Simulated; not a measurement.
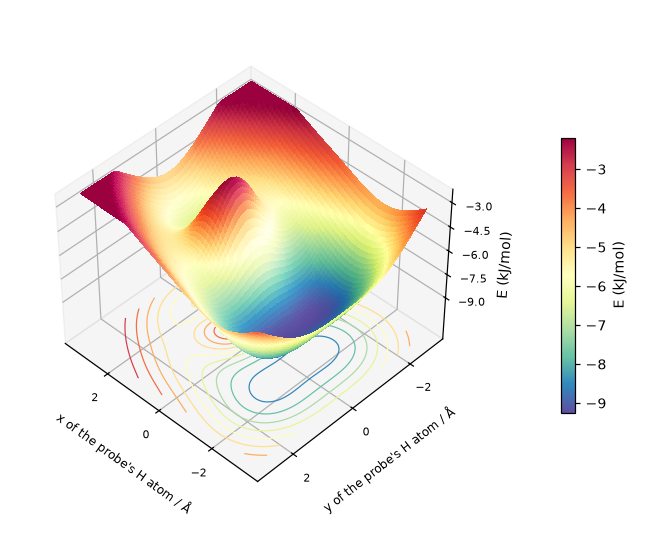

Energy landscape of CH₅Bi with the probe H2O. The probe is moved over a plane parallel to the molecule's main plane, 2.78 Å above it. Coordinates scanned: (1) x of the probe's H atom; (2) y of the probe's H atom. Nothing is relaxed (molecule and probe rigid, the probe upright with H nearest the plane). The grid has 15 × 13 points. All energies are given in kJ/mol relative to molecule and probe far apart, each relaxed in its own basis (no counterpoise correction). These are results of an electronic-structure code, RHF-MP2, frozen core/def2-SVPD, not measurements.

Drawn: a relief with its contours projected below, any walls above the top of the colour scale cut off. Between grid points the surface is interpolated. 

What does the map say about the system?

Answer. The lowest grid point is at x of the probe's H atom = −1.38 Å, y of the probe's H atom = −0.46 Å, −9.2 kJ/mol from molecule and probe far apart, each relaxed in its own basis (no counterpoise correction); the map holds 2 wells of about this depth. There is a further well near x of the probe's H atom = 2.30 Å, y of the probe's H atom = 0.00 Å (2.8 kJ/mol above the lowest at that grid point). The highest grid point, x of the probe's H atom = 3.22 Å, y of the probe's H atom = −2.76 Å, lies 8.5 kJ/mol above the lowest. Fitted over the points near the minimum, the curvatures are about 0.0072 and 0.026 eV/Å² along the soft and the stiff direction.

Grid values (kJ/mol):

```tsv
y of the probe's H atom ↓, x of the probe's H atom →	−3.22	−2.76	−2.30	−1.84	−1.38	−0.92	−0.46	0.00	0.46	0.92	1.38	1.84	2.30	2.76	3.22
2.76	−3.4	−4.0	−4.4	−4.6	−4.6	−4.3	−3.9	−3.5	−3.1	−2.7	−2.3	−1.9	−1.4	−1.1	−0.7
2.30	−4.3	−5.1	−5.8	−6.2	−6.2	−5.8	−5.4	−4.9	−4.4	−4.0	−3.5	−2.9	−2.3	−1.7	−1.3
1.84	−5.1	−6.2	−7.1	−7.6	−7.7	−7.3	−6.8	−6.2	−5.6	−5.1	−4.6	−4.0	−3.4	−2.7	−1.9
1.38	−5.7	−6.9	−8.0	−8.6	−8.7	−8.3	−7.7	−6.9	−6.1	−5.5	−5.2	−5.0	−4.5	−3.7	−2.7
0.92	−6.0	−7.3	−8.4	−9.1	−9.1	−8.7	−7.9	−6.7	−5.4	−4.7	−5.0	−5.5	−5.4	−4.7	−3.5
0.46	−6.1	−7.4	−8.5	−9.1	−9.2	−8.7	−7.6	−5.8	−3.8	−3.1	−4.1	−5.7	−6.1	−5.4	−4.2
0.00	−6.1	−7.4	−8.5	−9.1	−9.2	−8.7	−7.5	−5.3	−3.0	−2.4	−4.0	−6.0	−6.4	−5.7	−4.4
−0.46	−6.1	−7.4	−8.5	−9.1	−9.2	−8.7	−7.6	−5.8	−3.8	−3.1	−4.1	−5.7	−6.1	−5.4	−4.2
−0.92	−6.0	−7.3	−8.4	−9.1	−9.1	−8.7	−7.9	−6.7	−5.4	−4.7	−5.0	−5.5	−5.4	−4.7	−3.5
−1.38	−5.7	−6.9	−8.0	−8.6	−8.7	−8.3	−7.7	−6.9	−6.1	−5.5	−5.2	−5.0	−4.5	−3.7	−2.7
−1.84	−5.1	−6.2	−7.1	−7.6	−7.7	−7.3	−6.8	−6.2	−5.6	−5.1	−4.6	−4.0	−3.4	−2.7	−1.9
−2.30	−4.3	−5.1	−5.8	−6.2	−6.2	−5.8	−5.4	−4.9	−4.4	−4.0	−3.5	−2.9	−2.3	−1.7	−1.3
−2.76	−3.4	−4.0	−4.4	−4.6	−4.6	−4.3	−3.9	−3.5	−3.1	−2.7	−2.3	−1.9	−1.4	−1.1	−0.7
```

The input of one point:

```yaml
crystal:
  periodic: [false, false, false]
  atoms:
    - { symbol: Bi, position_ang: [-1.199422, 2.0e-06, -0.870339] }
    - { symbol: H, position_ang: [-1.738383, -1.261201, 0.267063] }
    - { symbol: H, position_ang: [-1.738457, 1.261178, 0.267061] }
    - { symbol: C, position_ang: [0.915276, 1.4e-05, -0.011023] }
    - { symbol: H, position_ang: [1.439473, -0.896168, -0.368446] }
    - { symbol: H, position_ang: [0.881748, 0.000414, 1.084787] }
    - { symbol: H, position_ang: [1.439766, 0.895761, -0.369103] }
    - { symbol: H, position_ang: [-1.38, -0.46, 2.78] }
    - { symbol: O, position_ang: [-1.38, -0.46, 3.744281] }
    - { symbol: H, position_ang: [-0.446238, -0.46, 3.984958] }
basis:
  gaussian: { orbitals: def2-SVPD }
hamiltonian:
  xc: hf
output:
  forces: true
correlation:
  method: mp2
```

Each point was launched as `dft run input.yaml --threads 1 --pin off --max-ram 2560MiB --backend cpu --events-out ev --progress --plain --runs-dir out`. Time for the 195 points that were run: 53 min on 1 thread of Arm Neoverse N1, on a shared host.
